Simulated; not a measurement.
FeCo$_{5}$: geometry relaxation

The run: geometry relaxation of FeCo$_{5}$ (P4/mmm, 6 atoms in the cell). Method and program: DFT, PBE, plane waves, PAW.

The structure was made by a generator, so it may or may not be a known phase. Figures and captions count atoms from 1; the log counts them from 0 in places.

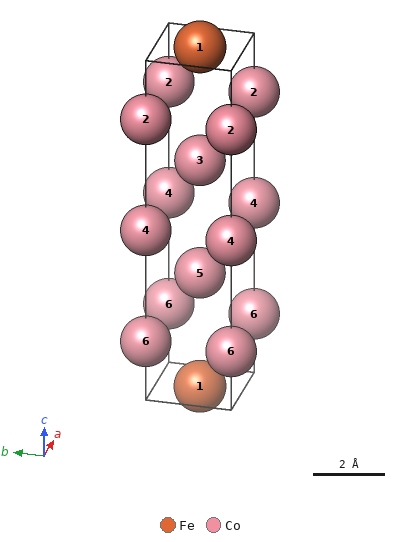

The input geometry (spheres-only view of the cell of the calculation, seen at an oblique angle; atoms are numbered from 1 in the order of the input). An atom can appear more than once, as a periodic image.

The input
```yaml
crystal:
  lattice:
    - [2.4941409, 0.0, 0.0]
    - [0.0, 2.4941409, 0.0]
    - [0.0, 0.0, 10.6762517]
  atoms:
    - { symbol: Fe, position: [0.5, 0.5, 0.0], spin: 2.83 }
    - { symbol: Co, position: [0.0, 0.0, 0.827103], spin: 1.85 }
    - { symbol: Co, position: [0.5, 0.5, 0.665739], spin: 1.91 }
    - { symbol: Co, position: [0.0, 0.0, 0.5], spin: 1.93 }
    - { symbol: Co, position: [0.5, 0.5, 0.334261], spin: 1.91 }
    - { symbol: Co, position: [0.0, 0.0, 0.172897], spin: 1.85 }
basis:
  ecutwfc: "30 meV"
kpoints:
  mp_grid: { grid: [14, 14, 4] }
hamiltonian:
  xc: pbe
scf:
  occupations: { method: gaussian, width: 0.2 }
  max_iter: 80
output:
  forces: true
  eigenvalues: true
  stress: true
magnetization:
  spin_polarized: true
relax:
  adjacent_minimum: "off"
  f_tol: 0.001
  max_steps: 60
  cell: { stress_tol: 0.01 }
```

Command:
```bash
dft run input.yaml --threads 4 --pin off --max-ram 8192MiB --backend cpu --events-out ev --progress --plain --runs-dir out
```

Log
```
Error: inconsistent input (basis.ecutwfc, kpoints): the smallest per-k basis holds n_pw = 0 plane waves (k-point 1, counted from 0 among those solved) but the deck needs at least 57 band(s) per channel, and no run solves more bands than the smallest per-k basis has plane waves; raise basis.ecutwfc until the smallest per-k basis, which caps the automatic band count, holds at least 57 plane waves
```

Outcome

- outcome: refused by the program
- space group (tolerance 0.01 Å): P4/mmm (123)
- hardware: 4 threads of Intel Xeon (Sapphire Rapids), 32 GiB of memory available, shared host

What went wrong

A setting was made wrong on purpose: a cutoff in the wrong unit (`basis.ecutwfc`). The program refused the input: “inconsistent input (basis.ecutwfc, kpoints): the smallest per-k basis holds n_pw = 0 plane waves (k-point 1, counted from 0 among those solved) but the deck needs at least 57 band(s) per channel, and no run solves more bands than the smallest per-k basis has plane waves …”

The run behind this (6 atoms in its input) lasted 0.05 s of wall time on 4 threads of Intel Xeon Platinum 8488C (Sapphire Rapids). The machine was shared with other jobs. The program was a development build.
